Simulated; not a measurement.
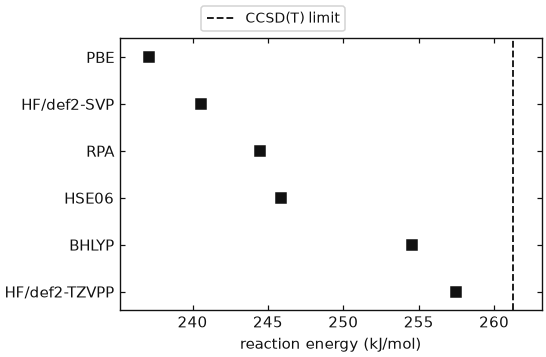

Electronic reaction energy of SiN₂H₄Cl₂ (N[Si](N)(Cl)Cl) + SiNH₅ (N[SiH3]) → SiNH₃Cl₂ (N[SiH](Cl)Cl) + SiN₂H₆ (NN[SiH3]) (SMILES in brackets) at several levels (functionals in def2-TZVPP unless a basis is named), isolated molecules at PBE0-D4 triple-zeta geometries, minima by their frequencies, no zero-point or thermal terms. The line is frozen-core CCSD(T) at the basis limit (MP2 extrapolated from triple and quadruple zeta, plus CCSD(T) less MP2 in a smaller set). RPA holds a correlation term that converges slowly with the basis, so part of the distance to the limit is basis error. The distance of HF/def2-SVP to the limit includes basis error.

Which level comes closest to the line (CCSD(T) limit), and which misses most?

Answer. Closest HF/def2-TZVPP (257.5 kJ/mol), against 261.2 kJ/mol; farthest PBE (237.1 kJ/mol).

What range do the values span, the line included?

Answer. From 237.1 kJ/mol (PBE) to 261.2 kJ/mol (CCSD(T) limit).
